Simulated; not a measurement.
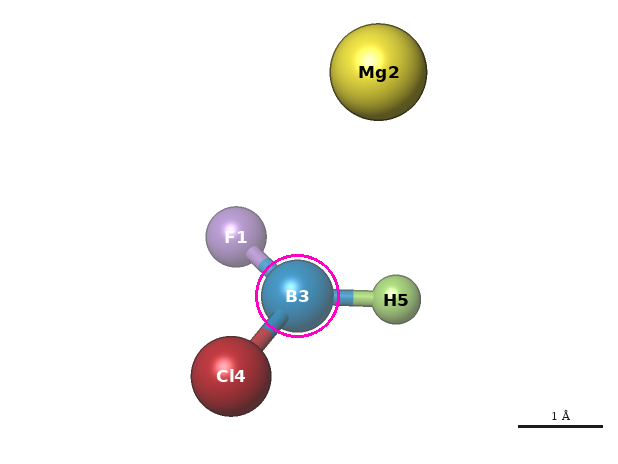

Orthographic view. Distant atoms are faded towards the background colour. The geometry was computed by an optimisation with PBE0-D4/def2-TZVP. No frequency run is at hand to confirm it as a minimum.

### Name the neighbours of the circled atom.

The circled atom is B3; it is bonded to F1, Cl4, H5.

### Which atom is farthest from the viewer?

F1, 1.3 Å behind the mean position.

### Which two atoms are farthest apart in space?

Mg2 and Cl4, 4.13 Å.

### Which atom is nearest the viewer?

Mg2, 1.6 Å in front of the mean position.

Cost: the PBE0-D4/def2-TZVP run behind this (5 atoms in its input) took 28 s (wall time) on 2 threads of Arm Neoverse V2. The host was shared, and the program was a development build.
